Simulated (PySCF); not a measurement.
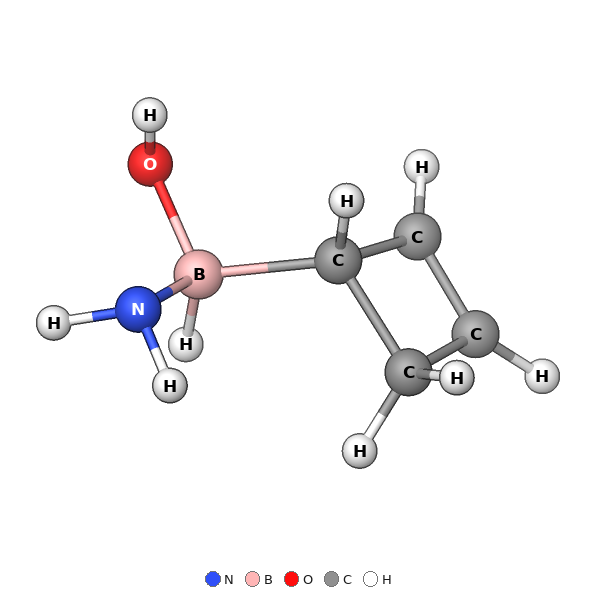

The picture shows a molecular structure as a ball-and-stick model. Every bond is drawn as one stick, whatever its order.

Charge −1, singlet. The geometry was computed by an optimisation with GFN2-xTB. No frequency run is at hand to confirm it as a minimum.

Give the formula.

C₄H₉BNO⁻, 16 atoms: 4 carbon, 9 hydrogen, 1 boron, 1 nitrogen and 1 oxygen.

Give a SMILES string for it.

N[B@@H-](O)[C@@H]1C=CC1

Name functional groups in it.

Among them: alkene, B–H bond.

What is the point group of this geometry?

C1.

The parts below concern this one geometry. Atoms keep their numbers from picture to picture.

## Electronic properties

No frequency run is at hand to confirm it as a minimum. Properties computed with CAM-B3LYP/def2-SVPD, gas phase (PySCF 2.14.0).

What does the calculation give?

- HOMO energy (Kohn–Sham orbital): −2.59 eV
- mean static polarisability: 86.1 bohr³

## NMR shielding

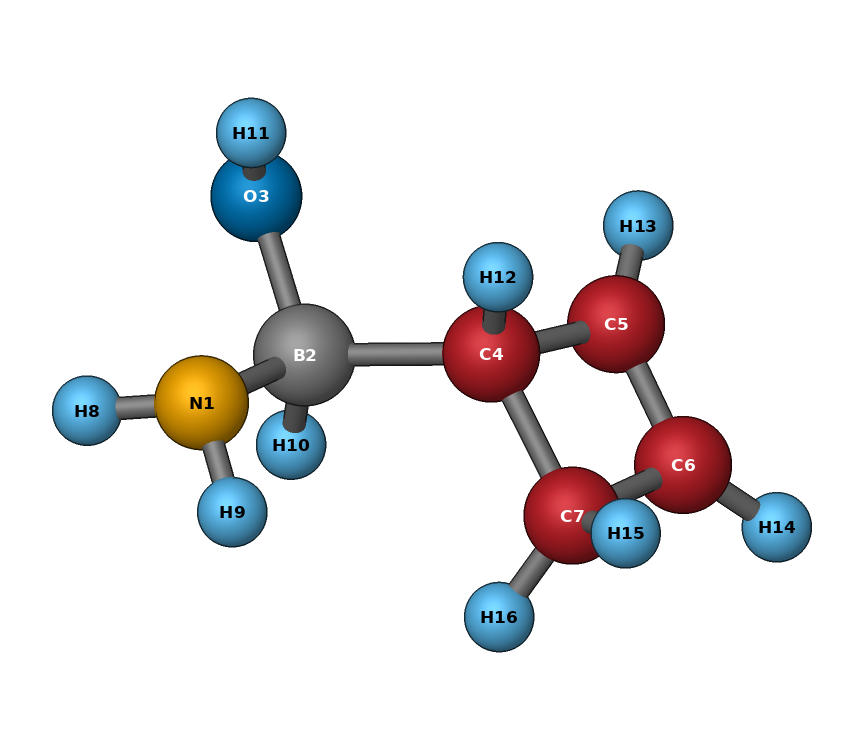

No frequency run is at hand to confirm it as a minimum. Properties computed with GIAO PBE0/pcSseg-1 NMR shielding, non-relativistic, gas phase (PySCF 2.14.0). Principal shieldings σ11 ≤ σ22 ≤ σ33, span Ω = σ33 − σ11, skew κ = 3(σiso − σ22)/Ω.

Give the shielding tensors of the N atoms.

| atom | σ11 | σ22 | σ33 | σiso | Ω | κ |
| --- | --- | --- | --- | --- | --- | --- |
| N1 | 187.2 | 240.1 | 250.7 | 226.0 | 63.5 | −0.67 |

Shieldings and span in ppm.

## Charges

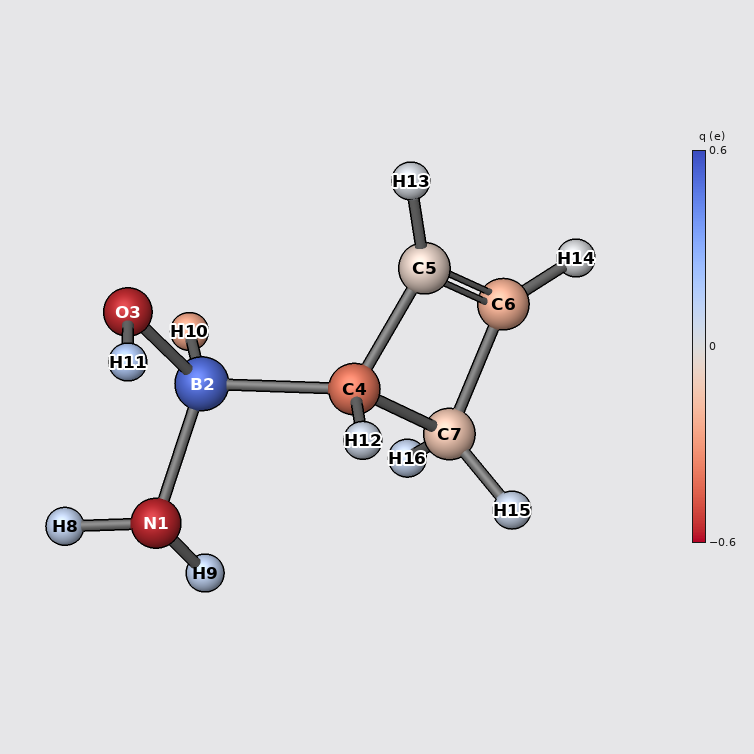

Atoms are coloured by their Mulliken charges. No frequency run is at hand to confirm it as a minimum. Method: PBE0/pcSseg-1, gas phase (PySCF 2.14.0).

List the Mulliken charges.

```csv
atom,value (e)
N1,−0.56
B2,0.50
O3,−0.56
C4,−0.39
C5,−0.06
C6,−0.21
C7,−0.13
H8,0.11
H9,0.11
H10,−0.25
H11,0.16
H12,0.06
H13,0.02
H14,0.01
H15,0.08
H16,0.09
```

## Quadrupole coupling

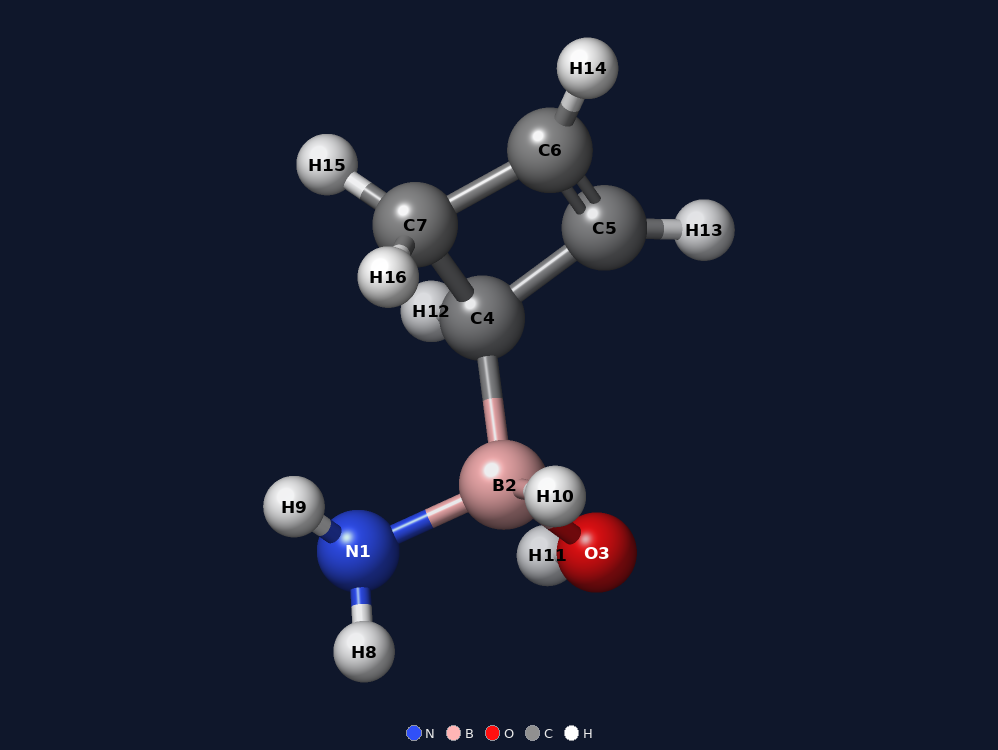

No frequency run is at hand to confirm it as a minimum. Electric field gradients from the ground-state density, PBE0/pcSseg-1 (PySCF 2.14.0), non-relativistic apart from any core potentials.

Give the largest field-gradient component, the quadrupole coupling constant and the asymmetry for 14N at N1 (Q = 20.44 mb), 11B at B2 (Q = 40.59 mb), 17O at O3 (Q = −25.6 mb), 2H at H8 (Q = 2.86 mb), 2H at H9 (Q = 2.86 mb), 2H at H10 (Q = 2.86 mb), 2H at H11 (Q = 2.86 mb).

| atom | V_zz (a.u.) | e²qQ/h (MHz) | η |
| --- | --- | --- | --- |
| N1 | −0.944 | −4.53 | 0.50 |
| B2 | 0.067 | 0.643 | 0.95 |
| O3 | 1.623 | −9.76 | 0.74 |
| H8 | 0.416 | 0.279 | 0.13 |
| H9 | 0.419 | 0.281 | 0.14 |
| H10 | 0.199 | 0.134 | 0.01 |
| H11 | 0.512 | 0.344 | 0.08 |

Mulliken values depend strongly on the basis set and can even reverse the polarity of a bond. The geometry is semi-empirical. Around B such bond lengths and angles can be off by a tenth of an ångström or more and by several degrees, and values that hang on the shape move with them.

Wall time of the runs with 16 atoms in the input: PBE0/pcSseg-1 NMR shielding, 36 s; TDDFT CAM-B3LYP/def2-SVPD, 74 s. They ran on one thread (processor not recorded). This isn't a like-for-like benchmark.
